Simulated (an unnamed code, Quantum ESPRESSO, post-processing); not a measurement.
# LiCl(001): dielectric constant from slabs in a field, part 6 of 7

Wanted: electronic and ionic screening from finite-field slabs, the first being LiCl(001), 5 layers.

Quantum ESPRESSO 7.5; plane-wave DFT, PBEsol, GBRV ultrasoft pseudopotentials; geometry by the unnamed code with PAW datasets.

So far. Step 12 (Relaxed-ion response of the slab in a field, 5 layers): ε = 0.1000 / 0.0172 = 5.82. Step 13 (Geometry from the unnamed code, 9 layers): The relaxation lowers the energy by 3 meV an atom.

## (14) Ground state, 9 layers: no field

Level of this step: plane-wave DFT, PBEsol, GBRV ultrasoft pseudopotentials (Quantum ESPRESSO 7.5).

File n9.f0.in:

```
&control
  prefix = 'n9.f0'
  outdir = './out'
  pseudo_dir = './pseudo'
  calculation = 'scf'
  tprnfor = .true.
  tefield = .true.
  dipfield = .true.
/
&system
  ibrav = 0
  nat = 18
  ntyp = 2
  ecutwfc = 40
  ecutrho = 200
  occupations = 'fixed'
  edir = 3
  emaxpos = 0.97
  eopreg = 0.04
  eamp = 0.0
/
&electrons
  conv_thr = 1e-10
  mixing_beta = 0.5
  electron_maxstep = 120
/
ATOMIC_SPECIES
  Li  6.9400  li_pbesol_v1.4.uspp.F.UPF
  Cl  35.4500  cl_pbesol_v1.4.uspp.F.UPF
CELL_PARAMETERS angstrom
  3.64159992310000 0.00000000000000 0.00000000000000
  0.00000000000000 3.64159992310000 0.00000000000000
  0.00000000000000 0.00000000000000 36.60000000000000
ATOMIC_POSITIONS crystal
  Li  -0.000000000000 0.000000000000 0.222366336929
  Cl  0.500000000000 0.500000000000 0.217152127901
  Li  0.500000000000 0.500000000000 0.287085847885
  Cl  -0.000000000000 0.000000000000 0.289094650081
  Li  0.000000000000 0.000000000000 0.359760841791
  Cl  0.500000000000 0.500000000000 0.359162568109
  Li  0.500000000000 0.500000000000 0.429469899263
  Cl  0.000000000000 0.000000000000 0.429650570830
  Li  -0.000000000000 0.000000000000 0.500000004018
  Cl  0.500000000000 0.500000000000 0.499999994894
  Li  0.500000000000 0.500000000000 0.570530105603
  Cl  -0.000000000000 0.000000000000 0.570349424630
  Li  -0.000000000000 0.000000000000 0.640239162523
  Cl  0.500000000000 0.500000000000 0.640837432772
  Li  0.500000000000 0.500000000000 0.712914154907
  Cl  -0.000000000000 0.000000000000 0.710905346043
  Li  -0.000000000000 0.000000000000 0.777633663812
  Cl  0.500000000000 0.500000000000 0.782847868009
K_POINTS automatic
  6 6 1 0 0 0
```

Started as:

```console
OMP_NUM_THREADS=1 mpirun -n 8 pw.x -nk 2 -in n9.f0.in > n9.f0.out
```

Output:

```text
[banner, memory and clock lines left out]
Program PWSCF v.7.5 starts
[...]
number of electrons       =        90.00
     number of Kohn-Sham states=           45
     kinetic-energy cutoff     =      40.0000  Ry
     charge density cutoff     =     200.0000  Ry
[...]
number of k points=    20
[...]
Dense  grid:   156531 G-vectors     FFT dimensions: (  32,  32, 320)
[...]
negative rho (up, down):  1.471E-01 0.000E+00
[...]
Starting wfcs are   81 randomized atomic wfcs
[...]
negative rho (up, down):  1.409E-01 0.000E+00
[...]
estimated scf accuracy    <       0.18899362 Ry
[...]
negative rho (up, down):  1.365E-01 0.000E+00
[...]
estimated scf accuracy    <       0.03235474 Ry
[...]
negative rho (up, down):  1.364E-01 0.000E+00
[...]
estimated scf accuracy    <       0.00092642 Ry
[...]
negative rho (up, down):  1.364E-01 0.000E+00
[...]
estimated scf accuracy    <       0.00024032 Ry
[...]
negative rho (up, down):  1.363E-01 0.000E+00
[...]
estimated scf accuracy    <       0.00021798 Ry
[...]
negative rho (up, down):  1.360E-01 0.000E+00
[...]
estimated scf accuracy    <       0.00000964 Ry
[...]
negative rho (up, down):  1.360E-01 0.000E+00
[...]
estimated scf accuracy    <       0.00000326 Ry
[...]
negative rho (up, down):  1.359E-01 0.000E+00
[...]
estimated scf accuracy    <       0.00000009 Ry
[...]
negative rho (up, down):  1.359E-01 0.000E+00
[...]
estimated scf accuracy    <       0.00000001 Ry
[...]
negative rho (up, down):  1.359E-01 0.000E+00
[...]
estimated scf accuracy    <          3.2E-09 Ry
[...]
negative rho (up, down):  1.359E-01 0.000E+00
[...]
estimated scf accuracy    <          2.2E-09 Ry
[...]
negative rho (up, down):  1.359E-01 0.000E+00
[...]
estimated scf accuracy    <          2.3E-10 Ry
[...]
negative rho (up, down):  1.359E-01 0.000E+00
[...]
Total length         66.3974 bohr
[...]
estimated scf accuracy    <          1.5E-10 Ry
[...]
negative rho (up, down):  1.359E-01 0.000E+00
[...]
Computed dipole along edir(3) :
        Dipole               -0.0000 Ry au,         -0.0000 Debye
        Dipole field         -0.0000 Ry au,
        Potential amp.        0.0000 Ry
        Total length         66.3974 bohr
[...]
highest occupied level (ev):    -1.6473
!    total energy              =    -430.56613684 Ry
     estimated scf accuracy    <          5.4E-12 Ry
[...]
one-electron contribution =   -3477.05411626 Ry
     hartree contribution      =    1748.76620742 Ry
     xc contribution           =    -114.50387805 Ry
     ewald contribution        =    1412.22565005 Ry
     electric field correction =       0.00000000 Ry
     convergence has been achieved in  14 iterations
     negative rho (up, down):  1.359E-01 0.000E+00
[...]
Total force =     0.005976     Total SCF correction =     0.000008
[...]
```

Numbers from this step:

```
free energy                    : -5858.1507 eV
dipole along the normal        : 0 e·Å
valence top, on the run's zero : -1.647 eV
```

## (15) Potential by pp.x, 9 layers

File n9.f0.pot.in:

```
&inputpp
  prefix = 'n9.f0'
  outdir = './out'
  filplot = 'n9.f0.pot.dat'
  plot_num = 11
/
```

Started as:

```console
OMP_NUM_THREADS=1 mpirun -n 8 pp.x -in n9.f0.pot.in > n9.f0.pot.out
```

This step gave:

```
slope of the potential above                                          : 5.12e-5 eV/Å
upper vacuum line continued to the top atoms, over the valence top    : 7.103 eV
slope of the potential below                                          : -2.39e-5 eV/Å
lower vacuum line continued to the bottom atoms, over the valence top : 7.103 eV
vacuum level at the upper face over the valence top of the mesh       : 7.103 eV
vacuum level at the lower face over the valence top of the mesh       : 7.103 eV
```

## (16) Ground state, 9 layers: field 0.1 V/Å

n9.f1.in is the input of step 14 with these lines changed:

```diff
@@ -1,3 +1,3 @@
 &control
-  prefix = 'n9.f0'
+  prefix = 'n9.f1'
   outdir = './out'
@@ -19,3 +19,3 @@
   eopreg = 0.04
-  eamp = 0.0
+  eamp = 0.00194469
 /
```

Started as:

```console
OMP_NUM_THREADS=1 mpirun -n 8 pw.x -nk 2 -in n9.f1.in > n9.f1.out
```

Output:

```text
[banner, memory and clock lines left out]
Program PWSCF v.7.5 starts
[...]
number of electrons       =        90.00
     number of Kohn-Sham states=           45
     kinetic-energy cutoff     =      40.0000  Ry
     charge density cutoff     =     200.0000  Ry
[...]
number of k points=    20
[...]
Dense  grid:   156531 G-vectors     FFT dimensions: (  32,  32, 320)
[...]
negative rho (up, down):  1.471E-01 0.000E+00
[...]
Starting wfcs are   81 randomized atomic wfcs
[...]
negative rho (up, down):  1.409E-01 0.000E+00
[...]
estimated scf accuracy    <       0.19079958 Ry
[...]
negative rho (up, down):  1.366E-01 0.000E+00
[...]
estimated scf accuracy    <       0.03247208 Ry
[...]
negative rho (up, down):  1.365E-01 0.000E+00
[...]
estimated scf accuracy    <       0.00118171 Ry
[...]
negative rho (up, down):  1.364E-01 0.000E+00
[...]
estimated scf accuracy    <       0.00022409 Ry
[...]
negative rho (up, down):  1.362E-01 0.000E+00
[...]
estimated scf accuracy    <       0.00010037 Ry
[...]
negative rho (up, down):  1.361E-01 0.000E+00
[...]
estimated scf accuracy    <       0.00000460 Ry
[...]
negative rho (up, down):  1.360E-01 0.000E+00
[...]
estimated scf accuracy    <       0.00000158 Ry
[...]
negative rho (up, down):  1.359E-01 0.000E+00
[...]
estimated scf accuracy    <       0.00000096 Ry
[...]
negative rho (up, down):  1.359E-01 0.000E+00
[...]
estimated scf accuracy    <       0.00000001 Ry
[...]
negative rho (up, down):  1.359E-01 0.000E+00
[...]
estimated scf accuracy    <       0.00000002 Ry
[...]
negative rho (up, down):  1.359E-01 0.000E+00
[...]
estimated scf accuracy    <          1.8E-10 Ry
[...]
negative rho (up, down):  1.359E-01 0.000E+00
[...]
Computed dipole along edir(3) :
        Dipole                0.2181 Ry au,          0.5543 Debye
        Dipole field          0.0008 Ry au,
        E field amplitude [Ha a.u.]:  1.9447E-03
        Potential amp.        0.1471 Ry
        Total length         66.3974 bohr
[...]
highest occupied level (ev):    -1.2878
!    total energy              =    -430.56656086 Ry
     estimated scf accuracy    <          9.4E-11 Ry
[...]
one-electron contribution =   -3477.05263666 Ry
     hartree contribution      =    1748.76485394 Ry
     xc contribution           =    -114.50376248 Ry
     ewald contribution        =    1412.22565005 Ry
     electric field correction =      -0.00066572 Ry
     convergence has been achieved in  12 iterations
     negative rho (up, down):  1.359E-01 0.000E+00
[...]
Total force =     0.008736     Total SCF correction =     0.000035
[...]
```

This step gave:

| Item | Value |
| --- | --- |
| free energy | -5858.1565 eV |
| dipole along the normal | 0.1154 e·Å |
| valence top, on the run's zero | -1.288 eV |

## (17) Potential by pp.x, 9 layers

File n9.f1.pot.in:

```
&inputpp
  prefix = 'n9.f1'
  outdir = './out'
  filplot = 'n9.f1.pot.dat'
  plot_num = 11
/
```

Started as:

```console
OMP_NUM_THREADS=1 mpirun -n 8 pp.x -in n9.f1.pot.in > n9.f1.pot.out
```

This step gave:

```
slope of the potential above                                          : 0.1000 eV/Å
upper vacuum line continued to the top atoms, over the valence top    : 7.012 eV
slope of the potential below                                          : 0.09997 eV/Å
lower vacuum line continued to the bottom atoms, over the valence top : 6.517 eV
```

The slope in the vacuum is 0.100 eV/Å for an applied 0.10 V/Å, as it should be.

## (18) Clamped-ion dielectric constant from the field inside the slab, 9 layers

Numbers from this step:

- polarisability a cell: 16.62 Å³
- sheet polarisability 4πα/A: 15.75 Å
- change of slope inside: 0.03328 eV/Å
- dielectric constant: 3.004

Running mean over one layer period, set to zero at the slab's centre. Change of the potential energy, second field less first against z:

| z (Å) | change of the potential energy, second field less first (eV) |
| --- | --- |
| 0 | -0.296 |
| 2 | -0.842 |
| 4 | -0.642 |
| 6 | -0.451 |
| 8 | -0.342 |
| 10 | -0.277 |
| 12 | -0.210 |
| 14 | -0.143 |
| 16 | -0.0766 |
| 18 | -0.00998 |
| 20 | 0.0566 |
| 22 | 0.123 |
| 24 | 0.190 |
| 26 | 0.257 |
| 28 | 0.322 |
| 30 | 0.407 |
| 32 | 0.584 |
| 34 | 0.783 |
| 36 | 0.130 |

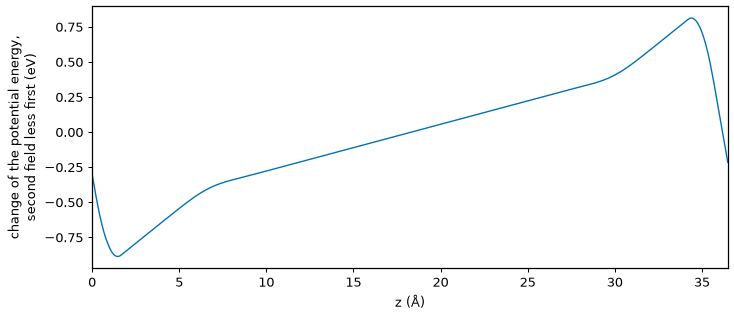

Change of the potential energy, second field less first, plotted against z.

ε = 0.1000 / 0.0333 = 3.00.

## (19) By thickness

The sheet polarisability 4πα/A by layers:

| layers | sheet polarisability 4πα/A (Å) |
| --- | --- |
| 5.00 | 8.87 |
| 9.00 | 15.7 |

The dielectric constant stays at 3.00 for layers from 5 to 9.

## (20) Ground state, 5 layers, with eopreg = 0.01

A sensitivity test on the input.

File n5.f1.w0.in:

```
&control
  prefix = 'n5.f1.w0'
  outdir = './out'
  pseudo_dir = './pseudo'
  calculation = 'scf'
  tprnfor = .true.
  tefield = .true.
  dipfield = .true.
/
&system
  ibrav = 0
  nat = 10
  ntyp = 2
  ecutwfc = 40
  ecutrho = 200
  occupations = 'fixed'
  edir = 3
  emaxpos = 0.97
  eopreg = 0.01
  eamp = 0.00194469
/
&electrons
  conv_thr = 1e-10
  mixing_beta = 0.5
  electron_maxstep = 120
/
ATOMIC_SPECIES
  Li  6.9400  li_pbesol_v1.4.uspp.F.UPF
  Cl  35.4500  cl_pbesol_v1.4.uspp.F.UPF
CELL_PARAMETERS angstrom
  3.64159992310000 0.00000000000000 0.00000000000000
  0.00000000000000 3.64159992310000 0.00000000000000
  0.00000000000000 0.00000000000000 26.30000000000000
ATOMIC_POSITIONS crystal
  Li  0.000000000000 0.000000000000 0.309494161019
  Cl  0.500000000000 0.500000000000 0.302332766169
  Li  0.500000000000 0.500000000000 0.399846372472
  Cl  -0.000000000000 0.000000000000 0.402359854742
  Li  -0.000000000000 0.000000000000 0.499999999836
  Cl  0.500000000000 0.500000000000 0.499999998092
  Li  0.500000000000 0.500000000000 0.600153628356
  Cl  -0.000000000000 0.000000000000 0.597640145242
  Li  0.000000000000 0.000000000000 0.690505840486
  Cl  0.500000000000 0.500000000000 0.697667233587
K_POINTS automatic
  6 6 1 0 0 0
```

Started as:

```console
OMP_NUM_THREADS=1 mpirun -n 8 pw.x -nk 2 -in n5.f1.w0.in > n5.f1.w0.out
```

Output:

```text
[banner, memory and clock lines left out]
Program PWSCF v.7.5 starts
[citation notice left out]

[...]
bravais-lattice index     =            0
     lattice parameter (alat)  =       6.8816  a.u.
     unit-cell volume          =    2353.6225 (a.u.)^3
     number of atoms/cell      =           10
     number of atomic types    =            2
     number of electrons       =        50.00
     number of Kohn-Sham states=           25
     kinetic-energy cutoff     =      40.0000  Ry
     charge density cutoff     =     200.0000  Ry
     scf convergence threshold =      1.0E-10
     mixing beta               =       0.5000
     number of iterations used =            8  plain     mixing
     Exchange-correlation= SLA  PW   PSX  PSC
                           (   1   4  10   8   0   0   0)

[...]
PseudoPot. # 1 for Li read from file:
     ./pseudo/li_pbesol_v1.4.uspp.F.UPF
     Pseudo is Ultrasoft, Zval =  3.0
     Generated by new atomic code, or converted to UPF format
     Using radial grid of  751 points,  5 beta functions with:
                l(1) =   0
                l(2) =   0
                l(3) =   0
                l(4) =   1
                l(5) =   1
     Q(r) pseudized with 10 coefficients,  rinner =    1.150   1.150   1.150

     PseudoPot. # 2 for Cl read from file:
     ./pseudo/cl_pbesol_v1.4.uspp.F.UPF
     Pseudo is Ultrasoft + core correction, Zval =  7.0
     Generated by new atomic code, or converted to UPF format
     Using radial grid of  909 points,  6 beta functions with:
                l(1) =   0
                l(2) =   0
                l(3) =   1
                l(4) =   1
                l(5) =   2
                l(6) =   2
     Q(r) pseudized with  8 coefficients,  rinner =    1.300   1.300   1.300
                                                       1.300   1.300

     atomic species   valence    mass     pseudopotential
     Li                3.00     6.94000     Li( 1.00)
     Cl                7.00    35.45000     Cl( 1.00)

     No symmetry found

[...]
number of k points=    20
[...]
Dense  grid:   112371 G-vectors     FFT dimensions: (  32,  32, 225)

     Smooth grid:    80329 G-vectors     FFT dimensions: (  27,  27, 216)

     Initial potential from superposition of free atoms

     starting charge      47.7459, renormalised to      50.0000

     negative rho (up, down):  8.212E-02 0.000E+00

     Adding external electric field

     Computed dipole along edir(3) :
        Dipole               -0.0000 Ry au,         -0.0000 Debye
        Dipole field         -0.0000 Ry au,

        E field amplitude [Ha a.u.]:  1.9447E-03
        Potential amp.        0.1914 Ry
        Total length         49.2028 bohr

     Starting wfcs are   45 randomized atomic wfcs

     Self-consistent Calculation

     iteration #  1     ecut=    40.00 Ry     beta= 0.50
     Davidson diagonalization with overlap
     ethr =  1.00E-02,  avg # of iterations =  1.0

     Threshold (ethr) on eigenvalues was too large:
     Diagonalizing with lowered threshold

     Davidson diagonalization with overlap
     ethr =  1.96E-04,  avg # of iterations =  3.0

     negative rho (up, down):  7.857E-02 0.000E+00

     Adding external electric field

     Computed dipole along edir(3) :
        Dipole                0.1773 Ry au,          0.4506 Debye
        Dipole field          0.0009 Ry au,

        E field amplitude [Ha a.u.]:  1.9447E-03
        Potential amp.        0.0982 Ry
        Total length         49.2028 bohr

     total energy              =    -239.19201714 Ry
     estimated scf accuracy    <       0.11340669 Ry

     iteration #  2     ecut=    40.00 Ry     beta= 0.50
[...]
negative rho (up, down):  7.621E-02 0.000E+00

[...]
Dipole                0.1415 Ry au,          0.3598 Debye
[...]
E field amplitude [Ha a.u.]:  1.9447E-03
[...]
total energy              =    -239.18907691 Ry
     estimated scf accuracy    <       0.01838350 Ry

     iteration #  3     ecut=    40.00 Ry     beta= 0.50
[...]
negative rho (up, down):  7.602E-02 0.000E+00

[...]
Dipole                0.1160 Ry au,          0.2947 Debye
[...]
E field amplitude [Ha a.u.]:  1.9447E-03
[...]
total energy              =    -239.19277449 Ry
     estimated scf accuracy    <       0.00088465 Ry

     iteration #  4     ecut=    40.00 Ry     beta= 0.50
[...]
negative rho (up, down):  7.598E-02 0.000E+00

[...]
Dipole                0.1244 Ry au,          0.3163 Debye
[...]
E field amplitude [Ha a.u.]:  1.9447E-03
[...]
total energy              =    -239.19327882 Ry
     estimated scf accuracy    <       0.00010177 Ry

     iteration #  5     ecut=    40.00 Ry     beta= 0.50
[...]
negative rho (up, down):  7.585E-02 0.000E+00

[...]
Dipole                0.1211 Ry au,          0.3077 Debye
[...]
E field amplitude [Ha a.u.]:  1.9447E-03
[...]
total energy              =    -239.19335129 Ry
     estimated scf accuracy    <       0.00002944 Ry

     iteration #  6     ecut=    40.00 Ry     beta= 0.50
[...]
negative rho (up, down):  7.575E-02 0.000E+00

[...]
Dipole                0.1242 Ry au,          0.3156 Debye
[...]
E field amplitude [Ha a.u.]:  1.9447E-03
[...]
total energy              =    -239.19336498 Ry
     estimated scf accuracy    <       0.00000377 Ry

[...]
iteration # 10     ecut=    40.00 Ry     beta= 0.50
[...]
negative rho (up, down):  7.568E-02 0.000E+00

[...]
Dipole                0.1229 Ry au,          0.3123 Debye
[...]
E field amplitude [Ha a.u.]:  1.9447E-03
[...]
total energy              =    -239.19336661 Ry
     estimated scf accuracy    <       0.00000003 Ry

     iteration # 11     ecut=    40.00 Ry     beta= 0.50
[...]
negative rho (up, down):  7.568E-02 0.000E+00

[...]
Dipole                0.1229 Ry au,          0.3123 Debye
[...]
E field amplitude [Ha a.u.]:  1.9447E-03
[...]
total energy              =    -239.19336661 Ry
     estimated scf accuracy    <       0.00000001 Ry

     iteration # 12     ecut=    40.00 Ry     beta= 0.50
[...]
negative rho (up, down):  7.568E-02 0.000E+00

[...]
Dipole                0.1229 Ry au,          0.3123 Debye
[...]
E field amplitude [Ha a.u.]:  1.9447E-03
[...]
total energy              =    -239.19336661 Ry
     estimated scf accuracy    <          3.2E-09 Ry

     iteration # 13     ecut=    40.00 Ry     beta= 0.50
[...]
negative rho (up, down):  7.568E-02 0.000E+00

[...]
Dipole                0.1228 Ry au,          0.3122 Debye
[...]
E field amplitude [Ha a.u.]:  1.9447E-03
[...]
End of self-consistent calculation

          k = 0.0000 0.0000 0.0000 (  9997 PWs)   bands (ev):

   -45.9705 -45.7864 -45.6627 -45.6501 -45.6088 -16.1804 -15.9695 -15.6467
   -15.4952 -15.2453  -5.5504  -4.9685  -4.0570  -3.8964  -3.8964  -3.6410
    -3.6410  -3.4246  -3.2674  -3.2674  -3.0355  -3.0355  -2.9620  -2.7999
    -2.7999

          k = 0.0000 0.1667 0.0000 ( 10016 PWs)   bands (ev):

   -45.9702 -45.7862 -45.6625 -45.6499 -45.6086 -16.1039 -15.9056 -15.6059
   -15.4801 -15.2186  -5.4160  -5.0012  -4.4818  -4.2319  -3.8499  -3.7797
    -3.7616  -3.5401  -3.4514  -3.3437  -3.1968  -3.0492  -2.9966  -2.9073
    -2.7660

[...]
highest occupied level (ev):    -2.6671

!    total energy              =    -239.19336661 Ry
     estimated scf accuracy    <          6.6E-11 Ry

     The total energy is the sum of the following terms:
     one-electron contribution =   -1525.32165807 Ry
     hartree contribution      =     766.10851304 Ry
     xc contribution           =     -63.58850181 Ry
     ewald contribution        =     583.60867739 Ry
     electric field correction =      -0.00039717 Ry

     convergence has been achieved in  13 iterations

     negative rho (up, down):  7.568E-02 0.000E+00

     Forces acting on atoms (cartesian axes, Ry/au):

     atom    1 type  1   force =     0.00000028    0.00000010    0.00234176
     atom    2 type  2   force =    -0.00000000   -0.00000010    0.00265465
     atom    3 type  1   force =     0.00000004   -0.00000009    0.00144322
     atom    4 type  2   force =    -0.00000019    0.00000001   -0.00127700
     atom    5 type  1   force =     0.00000006    0.00000016    0.00152866
     atom    6 type  2   force =    -0.00000012    0.00000009   -0.00152704
     atom    7 type  1   force =    -0.00000002   -0.00000006    0.00162561
     atom    8 type  2   force =    -0.00000013    0.00000002   -0.00177442
     atom    9 type  1   force =    -0.00000000   -0.00000015    0.00044229
     atom   10 type  2   force =     0.00000008    0.00000002   -0.00545772

     Total force =     0.007529     Total SCF correction =     0.000029

[...]
```

Beside the run it was changed from:

| quantity | this run | unchanged run | difference |
| --- | --- | --- | --- |
| dipole along the normal (e·Å) | 0.06500 | 0.06500 | 0 |
| free energy (eV) | -3254.392 | -3254.392 | 0 |
| SCF iterations | 13 | 13 |  |

The free energy moves by +0 meV an atom.

The physical values in this table stay within 0.05 %.

[end of part 6 of 7]

[Logs are printed without paths, hosts, clocks, repeated set-up lines and the standing remarks that a program may print on its own settings, such as how far it seeks lower states.]

[Hosts, paths, dates, database ids (printed as entryN), source tags and the programs' standing remarks are cut or masked in the printed files.]

[Maps of the electrostatic potential energy from the unnamed code leave out the sawtooth potential of an applied field or a dipole correction, so their vacuum need not be flat; planar profiles and work functions include it.]
